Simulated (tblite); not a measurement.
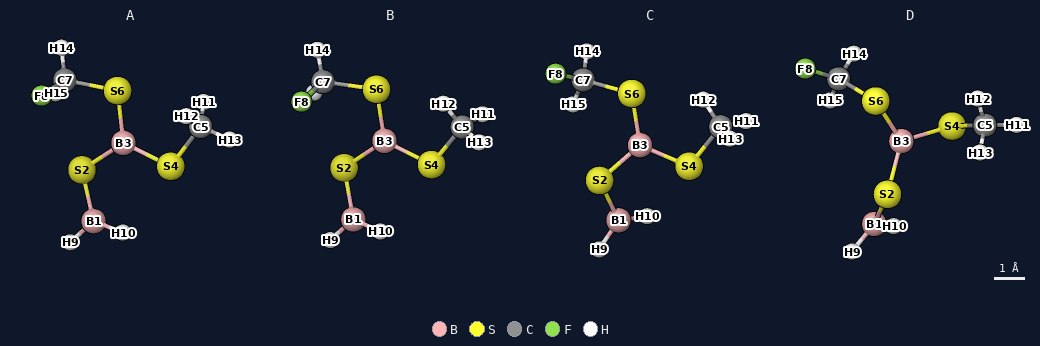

4 geometries from one relaxation of C2H7B2FS3, in shuffled order. The picture is a ball-and-stick view, seen from a free direction.

These are results of GFN2-xTB geometry optimisation, gas phase in tblite, not measurements. 

Q: Order the frames from highest to lowest energy.

A: D, C, B, A. They are steps 0, 31, 137, 203, at +2.026 eV, +0.249 eV, +0.029 eV relative to the last. The largest move after the best rigid fit is that of S2, 1.81 Å. Largest moves by element: S 1.81 Å, H 1.69 Å, F 1.08 Å, B 0.22 Å, C 0.21 Å. Among the contacts that change: B3–S4 1.890 → 1.788 Å, B1–S2 1.861 → 1.760 Å, B3–S6 1.892 → 1.811 Å, S2–B3 1.875 → 1.835 Å. Among the angles between lasting bonds that change: H9–B1–H10 114.5° → 123.6°, F8–C7–H14 115.0° → 108.2°, B1–S2–B3 113.9° → 107.8°. Among other motions, groups turn about S4–C5 by about 135°, S6–C7 by about 70°, B1–S2 by about 35°. Over 203 geometry steps the energy falls by 2.026 eV.

Timing: the GFN2-xTB geometry optimisation behind this (15 atoms in its input) took 2.8 s (wall time) on one thread of Arm Neoverse N1, with a peak memory of 0.18 GiB. The host was shared, so the time is rough.
